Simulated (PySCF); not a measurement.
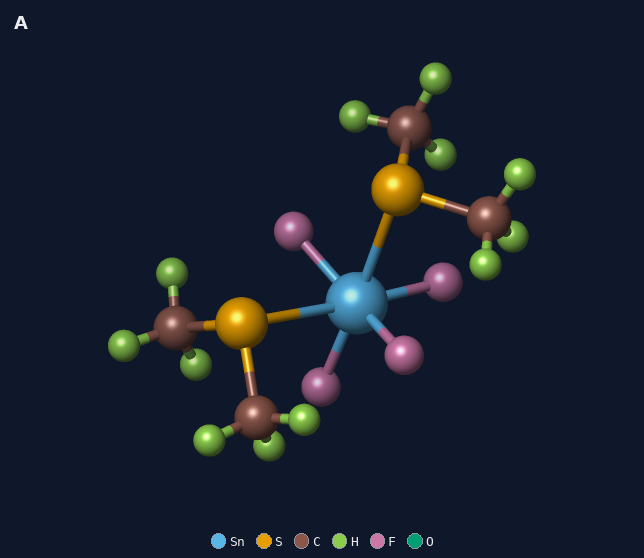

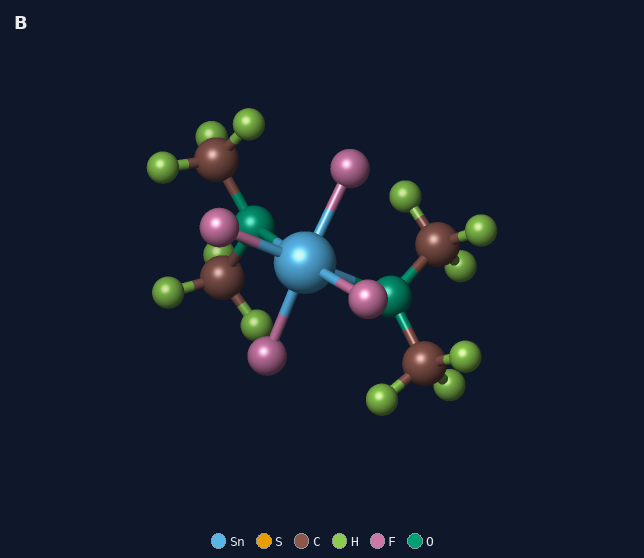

Two related species, optimised with PBE0-D3(BJ)/def2-SVP; properties computed with PySCF 2.14.0. Both: charge 0, singlet.

### What are A and B?

A is cis-Sn(SMe2)2F4, B is cis-Sn(OMe2)2F4.

Compare them. With ωB97X-D/def2-SVPD, core potentials on Sn: dipole moment (D), HOMO–LUMO gap (eV), HOMO energy (Kohn–Sham orbital) (eV), lowest vertical singlet excitation (eV), mean static polarisability (bohr³). With PBE0-D3(BJ)/def2-SVP: mean Sn–F length (Å).

```csv
quantity,A,B
dipole moment (D),5.04,7.56
HOMO–LUMO gap (eV),9.70,11.40
HOMO energy (Kohn–Sham orbital) (eV),−9.77,−11.11
lowest vertical singlet excitation (eV),5.75,6.98
mean static polarisability (bohr³),129.1,94.0
mean Sn–F length (Å),1.958,1.939
```

Each is one conformer, and no frequency run is at hand to confirm it as a minimum.

Cost: 4 timed runs behind this (inputs of 23 atoms) needed 73 s to 4.3 min of wall time each, on 2 threads of AMD EPYC 9R45 or Intel Xeon 6975P-C. The hosts were shared with other jobs, which can slow a run.
